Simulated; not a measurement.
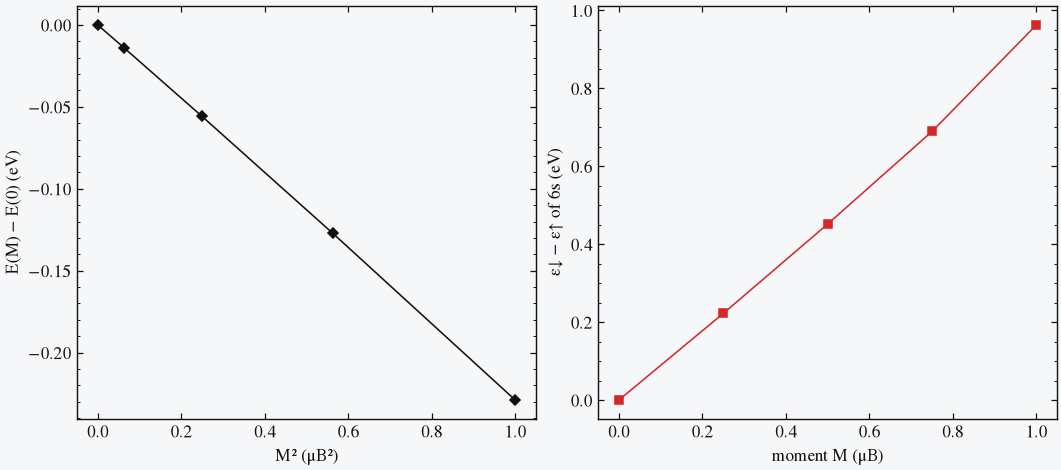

For Lu²⁺ in [Xe] 4f14 6s1, the spin moment of the 6s shell is fixed at a series of values. Theory: non-relativistic Kohn-Sham, LDA (Slater exchange, Perdew-Wang correlation), spin-polarised, spherical densities, point nucleus (computed with the in-house radial solver). The plot shows the energy and the exchange splitting.

What is the spin-polarisation energy, and which exchange integral follows?

The energy falls with the moment, to −0.229 eV at M = 1 μB, the largest moment run; with one electron or hole in the shell the exact energy would hardly depend on M, so most of the fall is the functional's fractional-spin error. A fit E = −I M²/4 gives an exchange integral I of about 0.91 eV, and the exchange splitting grows nearly in proportion to M, to 0.963 eV (0.96 eV per μB).

Timing: 5 timed runs behind this took 0.38 to 0.6 s of wall time each (median 0.56 s), on one thread (processor not recorded).
